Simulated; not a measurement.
# PBE0/6-31G(d) (spherical functions) run of C5H12S (butyl methyl sulfide)

Aim: the vertical ionisation energy of C5H12S (butyl methyl sulfide) at PBE0/6-31G* (spherical functions), from 2 runs. 

Program for the calculation: unnamed code.

36 further runs of the same task are left out: 36 set aside as unsound or not needed. Runs told in other sessions of the task aren't counted.

## (1) Starting point

The species is C5H12S (18 atoms), meant as a singlet with charge 0. As SMILES, `CCCCSC`. The coordinates come from a PBE0-D4/def2-TZVP relaxation. This is one conformer, not always the lowest.

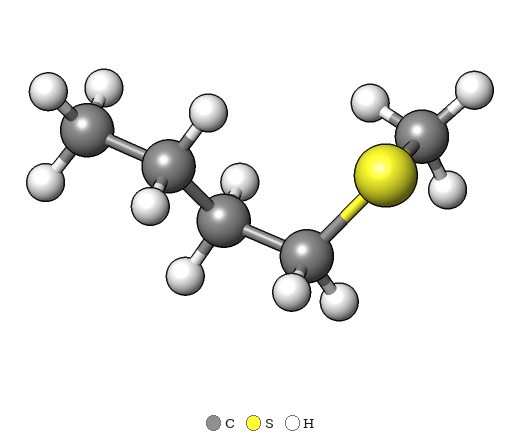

The structure, seen from a chosen angle (carbon grey, sulfur yellow, hydrogen white).

## (2) The energy at PBE0/6-31G(d) (spherical functions)

Contents of molecule.yaml:

```yaml
crystal:
  periodic: [false, false, false]
  atoms:
    - {symbol: C, position_ang: [1.055610, -0.480550, 2.329440]}
    - {symbol: C, position_ang: [1.168940, -0.245100, 0.833860]}
    - {symbol: C, position_ang: [-0.016890, -0.796250, 0.061620]}
    - {symbol: C, position_ang: [0.050040, -0.549800, -1.436940]}
    - {symbol: S, position_ang: [-0.003860, 1.182010, -1.948900]}
    - {symbol: C, position_ang: [-1.707260, 1.585930, -1.546440]}
    - {symbol: H, position_ang: [0.163220, 0.003200, 2.737010]}
    - {symbol: H, position_ang: [0.985000, -1.547380, 2.560830]}
    - {symbol: H, position_ang: [1.920660, -0.081950, 2.864070]}
    - {symbol: H, position_ang: [1.260600, 0.825700, 0.628330]}
    - {symbol: H, position_ang: [2.088100, -0.707590, 0.454690]}
    - {symbol: H, position_ang: [-0.086610, -1.879390, 0.223800]}
    - {symbol: H, position_ang: [-0.945540, -0.375800, 0.464140]}
    - {symbol: H, position_ang: [0.995160, -0.925740, -1.840160]}
    - {symbol: H, position_ang: [-0.752230, -1.082490, -1.955840]}
    - {symbol: H, position_ang: [-1.879100, 2.606020, -1.891400]}
    - {symbol: H, position_ang: [-1.895560, 1.548880, -0.472570]}
    - {symbol: H, position_ang: [-2.400270, 0.920270, -2.065500]}
basis:
  gaussian:
    orbitals: 6-31G_st_-spherical.json
total_charge: 0
hamiltonian:
  xc: {name: PBE0}
accuracy: high
output:
  orbitals: {seedname: orbitals}
```

The basis set 6-31G* is read from a file made from the Basis Set Exchange's data (not shown).

On the command line:

```console
$ dft run molecule.yaml --threads 1 --pin off --max-ram 3480MiB --events-out events.jsonl --progress --plain --runs-dir runs
```

Standard output:

```text
Warning: RAYON_NUM_THREADS=1 ignored (pool sized by the plan → 1); use --threads N
Functional definition: PBE0
  name "PBE0"
  parameter a = 0.25
  parameter kappa = 0.804
  parameter beta = 0.06672455060314922
  exchange = (1 - a)*pbe_x(kappa = kappa, mu = beta*pi^2/3) + a*exact_x
  correlation = pbe_c(beta = beta)
2890 factors; integrals over basis functions are off by at most 8.1e-9 eV
mean field evaluation 1: about -16197.6008 eV, gradient 5.5e1 eV
mean field evaluation 2: about -16195.7407 eV, gradient 6.1e1 eV
mean field evaluation 4: about -16205.0823 eV, gradient 1.5e0 eV
mean field evaluation 8: about -16205.5461 eV, gradient 2.0e-1 eV
mean field evaluation 16: about -16205.5463 eV, gradient 6.0e-5 eV
mean field -16205.54629243 eV, -595.5428417329 hartree, gradient 2.0e-8 eV, S^2 0.000000; 0 other end points of the search recorded, 0 dependent functions left out
reference -16205.54629467 eV, -595.5428418151 hartree; 29, 29 occupied and 83, 83 virtual orbitals, 2890 factors
Total energy: -16205.54629467 eV, -595.5428418151 hartree
```

Run time: 21 s. Hardware: 1 thread of Arm Neoverse V1, shared host; peak memory 0.51 GiB.

## (3) The doublet cation, same level

Contents of input.yaml:

```yaml
crystal:
  periodic: [false, false, false]
  atoms:
    - {symbol: C, position_ang: [1.055610, -0.480550, 2.329440]}
    - {symbol: C, position_ang: [1.168940, -0.245100, 0.833860]}
    - {symbol: C, position_ang: [-0.016890, -0.796250, 0.061620]}
    - {symbol: C, position_ang: [0.050040, -0.549800, -1.436940]}
    - {symbol: S, position_ang: [-0.003860, 1.182010, -1.948900]}
    - {symbol: C, position_ang: [-1.707260, 1.585930, -1.546440]}
    - {symbol: H, position_ang: [0.163220, 0.003200, 2.737010]}
    - {symbol: H, position_ang: [0.985000, -1.547380, 2.560830]}
    - {symbol: H, position_ang: [1.920660, -0.081950, 2.864070]}
    - {symbol: H, position_ang: [1.260600, 0.825700, 0.628330]}
    - {symbol: H, position_ang: [2.088100, -0.707590, 0.454690]}
    - {symbol: H, position_ang: [-0.086610, -1.879390, 0.223800]}
    - {symbol: H, position_ang: [-0.945540, -0.375800, 0.464140]}
    - {symbol: H, position_ang: [0.995160, -0.925740, -1.840160]}
    - {symbol: H, position_ang: [-0.752230, -1.082490, -1.955840]}
    - {symbol: H, position_ang: [-1.879100, 2.606020, -1.891400]}
    - {symbol: H, position_ang: [-1.895560, 1.548880, -0.472570]}
    - {symbol: H, position_ang: [-2.400270, 0.920270, -2.065500]}
basis:
  gaussian:
    orbitals: 6-31G_st_-spherical.json
total_charge: 1
magnetization:
  spin_polarized: true
  initial_magnetization: 1
hamiltonian:
  xc: pbe0
accuracy: high
output:
  orbitals: {seedname: orbitals}
```

The basis set 6-31G* is read from a file made from the Basis Set Exchange's data (not shown).

On the command line:

```console
$ dft run input.yaml --threads 1 --pin off --max-ram 3480MiB --events-out events.jsonl --progress --plain --runs-dir runs
```

Standard output:

```text
Warning: RAYON_NUM_THREADS=1 ignored (pool sized by the plan → 1); use --threads N
Functional definition: PBE0
  name "PBE0"
  parameter a = 0.25
  parameter kappa = 0.804
  parameter beta = 0.06672455060314922
  exchange = (1 - a)*pbe_x(kappa = kappa, mu = beta*pi^2/3) + a*exact_x
  correlation = pbe_c(beta = beta)
2890 factors; integrals over basis functions are off by at most 8.1e-9 eV
mean field evaluation 1: about -16182.5998 eV, gradient 5.4e1 eV
mean field evaluation 2: about -16162.1887 eV, gradient 7.6e1 eV
mean field evaluation 4: about -16196.6960 eV, gradient 3.7e0 eV
mean field evaluation 8: about -16197.2363 eV, gradient 1.9e-1 eV
mean field evaluation 16: about -16197.2365 eV, gradient 4.6e-4 eV
mean field -16197.23654863 eV, -595.2374642808 hartree, gradient 6.9e-8 eV, S^2 0.754255; 0 other end points of the search recorded, 0 dependent functions left out
reference -16197.23655092 eV, -595.2374643652 hartree; 29, 28 occupied and 83, 84 virtual orbitals, 2890 factors
Total energy: -16197.23655092 eV, -595.2374643652 hartree
```

It took 37 s on 1 thread of Arm Neoverse V1, shared host; peak memory 0.73 GiB.

## (4) What came out

At PBE0/6-31G* (spherical functions):

```
                                          quantity          value
                      singlet C5H12S: total energy  -595.54284 Eh
                       singlet C5H12S: HOMO energy       -6.10 eV
                       singlet C5H12S: LUMO energy        1.67 eV
                     singlet C5H12S: HOMO–LUMO gap        7.77 eV
                      doublet cation: total energy  -595.23746 Eh
doublet cation: HOMO energy (highest over α and β)      -13.16 eV
 doublet cation: LUMO energy (lowest over α and β)      -10.43 eV
                              doublet cation: ⟨S²⟩          0.754
vertical ionisation energy (to the doublet cation)       8.310 eV
```

In words: Removing an electron at fixed nuclei costs 8.31 eV (802 kJ/mol). −ε(HOMO) before ionisation, 6.10 eV, is 2.21 eV below this ionisation energy.
